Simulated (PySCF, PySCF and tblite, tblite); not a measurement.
# C5H9FO: telling isomers apart by computed NMR, part 2 of 4

PySCF and tblite. Atoms count from 0. Earlier steps stand in the parts before.

## 5. Shieldings, isomer A, conformer 2: B3LYP/pcSseg-1 in benzene

The job: settings as JSON, then the geometry in Å.

```
{"job": {"xc": "B3LYP", "basis": "pcSseg-1", "solvent": "benzene", "kind": "nmr", "pop": false}, "charge": 0, "multiplicity": 1}
C      2.327576    -0.045349    -0.311011
O      1.063053     0.364381    -0.778154
C      0.005279    -0.442090    -0.354264
C     -1.331776     0.069577    -0.922349
C     -1.730283     0.586081     0.469771
C     -0.542686    -0.166083     1.075676
F      0.261006     0.578848     1.898980
H      3.049344     0.635098    -0.757699
H      2.546570    -1.073248    -0.627503
H      2.397531     0.015450     0.778553
H      0.233561    -1.503253    -0.539341
H     -1.201959     0.831630    -1.684984
H     -1.969247    -0.726196    -1.297865
H     -2.711442     0.296499     0.837278
H     -1.603452     1.660929     0.571271
H     -0.800673    -1.073329     1.630232
```

Output:

```text
coarse grid: 13184 points
cycle   1  E = -370.7706712244  dE =  8.565e-01  |g| = 7.371e-01  |ddm| = 3.487e+00
cycle   2  E = -370.6539585354  dE =  1.167e-01  |g| = 1.117e+00  |ddm| = 1.492e+00
cycle   3  E = -370.8648734790  dE = -2.109e-01  |g| = 1.061e-01  |ddm| = 9.938e-01
cycle   4  E = -370.8667508425  dE = -1.877e-03  |g| = 4.381e-02  |ddm| = 9.945e-02
cycle   5  E = -370.8671623366  dE = -4.115e-04  |g| = 6.112e-03  |ddm| = 3.503e-02
cycle   6  E = -370.8671684617  dE = -6.125e-06  |g| = 2.437e-03  |ddm| = 5.713e-03
final grid: 127200 points
cycle   7  E = -370.9379081349  dE = -3.878e-05  |g| = 7.578e-03  |ddm| = 2.367e-02
cycle   8  E = -370.9378948463  dE =  1.329e-05  |g| = 1.142e-02  |ddm| = 1.220e-02
cycle   9  E = -370.9379193791  dE = -2.453e-05  |g| = 9.986e-04  |ddm| = 7.678e-03
cycle  10  E = -370.9379195701  dE = -1.911e-07  |g| = 1.829e-04  |ddm| = 9.564e-04
cycle  11  E = -370.9379195769  dE = -6.755e-09  |g| = 4.177e-05  |ddm| = 1.623e-04
cycle  12  E = -370.9379195772  dE = -3.233e-10  |g| = 1.753e-05  |ddm| = 4.172e-05
converged SCF energy = -370.9379195772

GIAO shielding tensors (ppm)
atom      isotropic    diamagn.    paramagn.     s11        s22        s33       span
  0 C      119.805     243.454    -123.648     86.565     94.158    178.693     92.128
  1 O      292.685     397.605    -104.921    257.414    300.893    319.746     62.332
  2 C       98.497     247.210    -148.712     78.916     88.294    128.282     49.366
  3 C      157.832     249.475     -91.642    136.191    157.620    179.686     43.495
  4 C      150.880     251.679    -100.798    131.051    145.544    176.047     44.996
  5 C       87.420     243.205    -155.785     51.803     73.434    137.024     85.222
  6 F      385.380     474.161     -88.781    330.791    385.032    440.316    109.525
  7 H       27.935      28.540      -0.605     24.214     25.327     34.264     10.050
  8 H       28.502      29.095      -0.593     24.842     26.275     34.388      9.546
  9 H       27.902      30.139      -2.237     22.820     27.490     33.396     10.576
 10 H       27.842      32.359      -4.517     24.878     27.987     30.661      5.783
 11 H       29.913      30.267      -0.354     27.058     27.726     34.955      7.896
 12 H       29.831      30.121      -0.290     26.816     27.515     35.163      8.348
 13 H       29.401      29.097       0.304     26.201     27.120     34.881      8.680
 14 H       29.320      30.373      -1.053     27.070     27.297     33.593      6.523
 15 H       26.676      30.621      -3.945     23.605     27.186     29.236      5.631
```

Wall time 16 s (1 thread of AMD EPYC 9R45, shared host).

Key values: HOMO -6.98 eV, LUMO 0.98 eV; dipole 2.01 D.

## 6. Shieldings, isomer A, conformer 3: B3LYP/pcSseg-1 in benzene

The job: settings as JSON, then the geometry in Å.

```
{"job": {"xc": "B3LYP", "basis": "pcSseg-1", "solvent": "benzene", "kind": "nmr", "pop": false}, "charge": 0, "multiplicity": 1}
C      2.353995    -0.017290    -0.202839
O      1.133874     0.625526    -0.468643
C      0.117117     0.289365     0.428162
C     -0.621847    -1.041588     0.136049
C     -1.845744    -0.251232    -0.355775
C     -1.198006     1.049389     0.132454
F     -1.113400     2.038790    -0.803720
H      2.264886    -1.107268    -0.277770
H      2.724368     0.236203     0.798696
H      3.056834     0.340699    -0.951817
H      0.471389     0.398139     1.464975
H     -0.140598    -1.653819    -0.622395
H     -0.805955    -1.639190     1.025398
H     -2.798913    -0.500202     0.103770
H     -1.949614    -0.255706    -1.437840
H     -1.655985     1.497130     1.019884
```

Output:

```text
coarse grid: 13184 points
cycle   1  E = -370.7659064003  dE =  8.626e-01  |g| = 7.390e-01  |ddm| = 3.502e+00
cycle   2  E = -370.6561289999  dE =  1.098e-01  |g| = 1.104e+00  |ddm| = 1.508e+00
cycle   3  E = -370.8611374798  dE = -2.050e-01  |g| = 1.032e-01  |ddm| = 9.872e-01
cycle   4  E = -370.8628620525  dE = -1.725e-03  |g| = 4.458e-02  |ddm| = 9.768e-02
cycle   5  E = -370.8632955444  dE = -4.335e-04  |g| = 6.155e-03  |ddm| = 3.593e-02
cycle   6  E = -370.8633019782  dE = -6.434e-06  |g| = 2.324e-03  |ddm| = 5.891e-03
final grid: 127200 points
cycle   7  E = -370.9350778038  dE = -4.341e-05  |g| = 7.201e-03  |ddm| = 2.672e-02
cycle   8  E = -370.9350662115  dE =  1.159e-05  |g| = 1.067e-02  |ddm| = 1.174e-02
cycle   9  E = -370.9350884667  dE = -2.226e-05  |g| = 9.787e-04  |ddm| = 7.267e-03
cycle  10  E = -370.9350886450  dE = -1.783e-07  |g| = 1.918e-04  |ddm| = 9.759e-04
cycle  11  E = -370.9350886522  dE = -7.192e-09  |g| = 4.594e-05  |ddm| = 1.729e-04
cycle  12  E = -370.9350886526  dE = -3.662e-10  |g| = 2.009e-05  |ddm| = 4.695e-05
converged SCF energy = -370.9350886526

GIAO shielding tensors (ppm)
atom      isotropic    diamagn.    paramagn.     s11        s22        s33       span
  0 C      123.390     243.177    -119.787     87.505    103.951    178.715     91.210
  1 O      295.771     397.327    -101.556    253.491    298.367    335.454     81.963
  2 C       98.122     246.950    -148.827     76.496     87.809    130.062     53.565
  3 C      158.596     249.549     -90.953    138.299    159.546    177.943     39.644
  4 C      150.957     251.240    -100.282    130.797    145.584    176.491     45.693
  5 C       90.085     243.475    -153.390     56.871     78.156    135.228     78.357
  6 F      384.518     471.839     -87.320    335.553    376.871    441.131    105.578
  7 H       28.290      29.947      -1.657     24.254     26.551     34.066      9.812
  8 H       28.690      28.928      -0.238     25.025     26.195     34.851      9.826
  9 H       27.906      28.374      -0.468     23.867     25.676     34.176     10.309
 10 H       27.843      32.311      -4.468     24.575     28.067     30.887      6.312
 11 H       29.786      31.297      -1.511     26.355     28.517     34.485      8.130
 12 H       30.032      31.067      -1.035     26.690     28.113     35.294      8.603
 13 H       29.376      28.964       0.411     26.164     27.239     34.724      8.559
 14 H       29.396      30.028      -0.632     26.875     27.406     33.906      7.032
 15 H       26.575      29.700      -3.126     23.109     27.192     29.423      6.313
```

It took 16 s on 1 thread of AMD EPYC 9R45, shared host.

This run: HOMO -7.01 eV, LUMO 0.98 eV; dipole 3.18 D.

## 7. Shieldings, isomer A, conformer 4: B3LYP/pcSseg-1 in benzene

The job: settings as JSON, then the geometry in Å.

```
{"job": {"xc": "B3LYP", "basis": "pcSseg-1", "solvent": "benzene", "kind": "nmr", "pop": false}, "charge": 0, "multiplicity": 1}
C     -2.371377     0.237230    -0.253575
O     -1.171629    -0.159521    -0.868473
C     -0.152131    -0.445385     0.038345
C      0.580754     0.742780     0.707677
C      1.925156     0.149191     0.255394
C      1.181614    -0.873187    -0.616960
F      1.259445    -0.577913    -1.949024
H     -3.083686     0.411099    -1.056971
H     -2.243031     1.158212     0.326312
H     -2.752068    -0.547966     0.412069
H     -0.487414    -1.192709     0.775191
H      0.349835     1.682202     0.210841
H      0.437237     0.847060     1.780392
H      2.496114    -0.313498     1.056190
H      2.566692     0.818563    -0.311526
H      1.456892    -1.927212    -0.517291
```

Output:

```text
coarse grid: 13184 points
cycle   1  E = -370.7665290564  dE =  8.636e-01  |g| = 7.390e-01  |ddm| = 3.498e+00
cycle   2  E = -370.6578966838  dE =  1.086e-01  |g| = 1.102e+00  |ddm| = 1.540e+00
cycle   3  E = -370.8617288410  dE = -2.038e-01  |g| = 1.029e-01  |ddm| = 1.011e+00
cycle   4  E = -370.8634476796  dE = -1.719e-03  |g| = 4.472e-02  |ddm| = 9.943e-02
cycle   5  E = -370.8638903025  dE = -4.426e-04  |g| = 6.296e-03  |ddm| = 3.706e-02
cycle   6  E = -370.8638968310  dE = -6.529e-06  |g| = 2.612e-03  |ddm| = 6.206e-03
final grid: 127200 points
cycle   7  E = -370.9353774907  dE = -4.269e-05  |g| = 7.170e-03  |ddm| = 2.390e-02
cycle   8  E = -370.9353654629  dE =  1.203e-05  |g| = 1.082e-02  |ddm| = 1.161e-02
cycle   9  E = -370.9353876725  dE = -2.221e-05  |g| = 9.082e-04  |ddm| = 7.421e-03
cycle  10  E = -370.9353878294  dE = -1.569e-07  |g| = 2.113e-04  |ddm| = 9.669e-04
cycle  11  E = -370.9353878386  dE = -9.261e-09  |g| = 3.978e-05  |ddm| = 1.878e-04
cycle  12  E = -370.9353878389  dE = -2.775e-10  |g| = 1.775e-05  |ddm| = 4.245e-05
converged SCF energy = -370.9353878389

GIAO shielding tensors (ppm)
atom      isotropic    diamagn.    paramagn.     s11        s22        s33       span
  0 C      123.707     243.313    -119.606     88.645    103.667    178.810     90.164
  1 O      289.717     396.599    -106.882    252.008    285.155    331.988     79.979
  2 C      101.761     246.629    -144.868     78.409     87.017    139.858     61.448
  3 C      152.193     249.883     -97.690    134.992    146.619    174.968     39.977
  4 C      155.908     251.592     -95.684    134.495    156.426    176.802     42.308
  5 C       85.496     243.437    -157.941     53.812     76.964    125.712     71.900
  6 F      395.908     472.853     -76.945    366.240    375.991    445.492     79.253
  7 H       27.939      28.211      -0.272     23.953     25.679     34.186     10.233
  8 H       28.319      29.914      -1.595     24.331     26.597     34.028      9.697
  9 H       28.700      28.958      -0.258     25.112     26.186     34.801      9.689
 10 H       27.973      32.298      -4.325     24.829     28.433     30.658      5.829
 11 H       29.523      31.410      -1.887     26.373     28.799     33.398      7.025
 12 H       29.563      31.088      -1.525     26.073     28.036     34.580      8.506
 13 H       29.711      29.736      -0.026     26.593     27.681     34.858      8.265
 14 H       29.669      29.126       0.544     26.764     27.063     35.181      8.417
 15 H       26.499      29.754      -3.255     22.647     27.148     29.702      7.055
```

It took 16 s on 1 thread of AMD EPYC 9R45, shared host.

In short: HOMO -7.01 eV, LUMO 0.97 eV; dipole 3.19 D.

## 8. Boltzmann average, isomer A: properties at B3LYP/pcSseg-1 in benzene

The job: settings as JSON, then the geometry in Å.

```
{"job": {"study": "conf", "smiles": "CO[C@@H]1CC[C@@H]1F", "search": {"seed": 7255, "n_embed": 60, "ff_keep": 14, "window": 2.5, "nmax": 6, "temps": [250, 298.15, 350], "t_ref": 298.15, "order": 0.0005}, "level": {"nmr": {"xc": "B3LYP", "basis": "pcSseg-1", "solvent": "benzene"}}, "kind": "conf"}, "charge": 0, "multiplicity": 1}
C      2.327576    -0.045349    -0.311011
O      1.063053     0.364381    -0.778154
C      0.005279    -0.442090    -0.354264
C     -1.331776     0.069577    -0.922349
C     -1.730283     0.586081     0.469771
C     -0.542686    -0.166083     1.075676
F      0.261006     0.578848     1.898980
H      3.049344     0.635098    -0.757699
H      2.546570    -1.073248    -0.627503
H      2.397531     0.015450     0.778553
H      0.233561    -1.503253    -0.539341
H     -1.201959     0.831630    -1.684984
H     -1.969247    -0.726196    -1.297865
H     -2.711442     0.296499     0.837278
H     -1.603452     1.660929     0.571271
H     -0.800673    -1.073329     1.630232
```

Output:

```text
conformer  sym    E(xTB)   E(DFT)   G(298.15 K)  weight  dipole/D
    1     C1      0.054    0.471    0.248   0.3601    2.252
    2     C1      0.000    0.000    0.000   0.5475    2.012
    3     C1      1.452    1.837    1.508   0.0430    3.176
    4     C1      1.370    1.652    1.424   0.0495    3.187

mean shielding (ppm) by class
class atoms           250 K   298.15 K      350 K
  0 C  0            120.413    120.553    120.691
  1 O  1            292.301    292.284    292.279
  2 C  2             99.714     99.816      99.89
  3 C  3             156.13    155.975    155.858
  4 C  4            152.458     152.61    152.728
  5 C  5             86.774     86.753     86.753
  6 F  6            388.864    389.177     389.41
  7 H  7,8,9         28.151     28.159     28.166
  8 H  10            27.891     27.895     27.899
  9 H  11            29.777     29.763     29.752
 10 H  12            29.719     29.713     29.709
 11 H  13            29.474     29.482     29.488
 12 H  14            29.427     29.439     29.448
 13 H  15            26.637     26.631     26.625
```

The search (ETKDG, MMFF94s, GFN2-xTB) embedded 60 structures, kept 4 distinct ones after the force field and 4 after xTB; 4 were carried on (window 2.5 kcal/mol at the search's own energies). Energies: B3LYP/pcSseg-1 in benzene with D3(BJ).

Conformer by conformer (298 K):

```tsv
no.	group	mirror pair	ΔE xTB	ΔE DFT	ΔG	weight (%)	μ (D)	C0–O1–C2–C3 (°)	A, B, C (GHz)
1	C1	no	0.05	0.47	0.25	36.0	2.25	178	4.13, 2.33, 1.69
2	C1	no	0.00	0.00	0.00	54.7	2.01	-179	3.89, 2.44, 1.69
3	C1	no	1.45	1.84	1.51	4.3	3.18	-82	4.19, 2.16, 1.60
4	C1	no	1.37	1.65	1.42	4.9	3.19	-76	4.44, 2.08, 1.59
```

Energies in kcal/mol. ΔG holds xTB vibrations and rotation, symmetry numbers and mirror pairs.

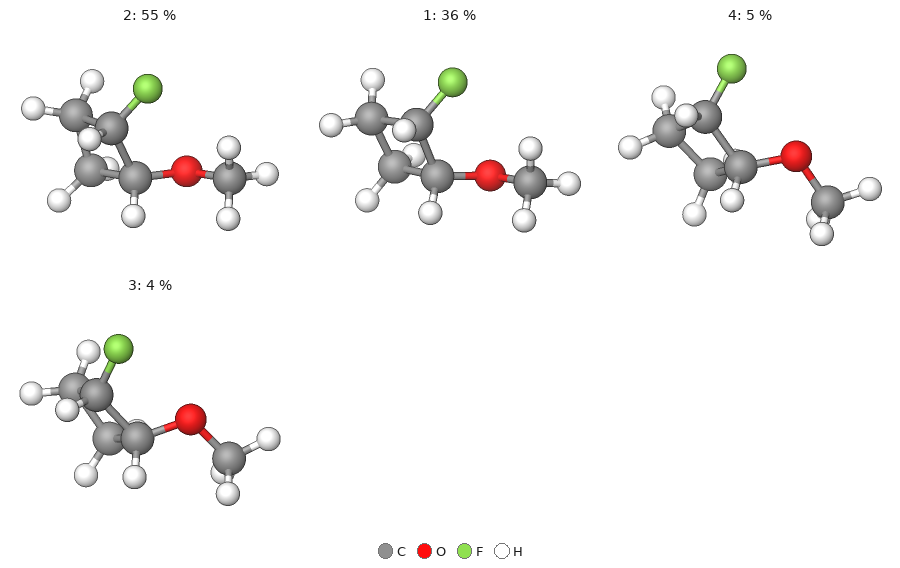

The conformers with their weights.

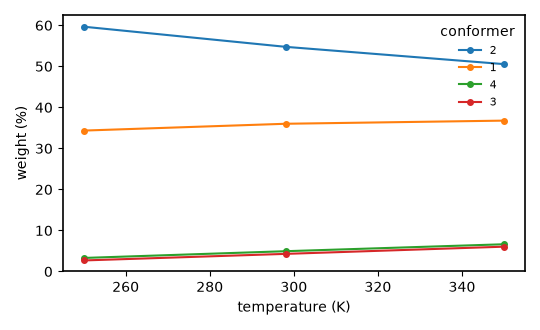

Weights against temperature.

How the weights hang on the way they are made:

```tsv
scheme	2	1	4	3	mean μ (D)
DFT free energy	55	36	5	4	2.21
DFT energy, symmetry counted	64	29	4	3	2.16
DFT energy alone	64	29	4	3	2.16
xTB energy, symmetry counted	48	44	5	4	2.22
xTB free energy	38	51	6	6	2.27
lowest conformer only	100	0	0	0	2.01
equal weights	25	25	25	25	2.66
conformers found from three starts alone	0	88	12	0	2.37
```

Shifts against references run at the same level ($^{1}$H TMS 31.82, $^{13}$C TMS 182.3 ppm of shielding), by class of atoms, at 298 K:

```tsv
atoms	environment	no. 2	no. 1	no. 4	average
C5	sp3 CH bonded to F	94.9	96.8	96.8	95.6
C2	sp3 CH bonded to O	83.8	80.6	80.6	82.5
C0	methyl carbon bonded to O	62.5	61.4	58.6	61.8
C4	sp3 CH2 in a ring	31.4	27.3	26.4	29.7
C3	sp3 CH2 in a ring	24.5	29.0	30.1	26.3
H15	hydrogen on an sp3 CH bonded to F	5.14	5.23	5.32	5.19
H10	hydrogen on an sp3 CH bonded to O	3.98	3.85	3.85	3.92
H7, H8, H9	hydrogen on a methyl carbon bonded to O	3.71	3.63	3.50	3.66
H14	hydrogen on an sp3 CH2 in a ring	2.50	2.23	2.15	2.38
H13	hydrogen on an sp3 CH2 in a ring	2.42	2.23	2.11	2.34
H12	hydrogen on an sp3 CH2 in a ring	1.99	2.30	2.26	2.11
H11	hydrogen on an sp3 CH2 in a ring	1.91	2.25	2.30	2.06
O1	ether oxygen	292.7 (σ)	291.6 (σ)	289.7 (σ)	292.3 (σ)
F6	fluorine on an sp3 carbon	385.4 (σ)	394.6 (σ)	395.9 (σ)	389.2 (σ)
```

Effective distances for nuclear Overhauser effects, ⟨r⁻⁶⟩^(−1/6) over all pairs of two classes (Å): H11···H12 1.78; H13···H14 1.78; H10···H15 2.44; H11···H14 2.44; H10···H12 2.45; H12···H13 2.48; H13···H15 2.48; H7···H10 2.70.

(Continued in part 3 of 4.)
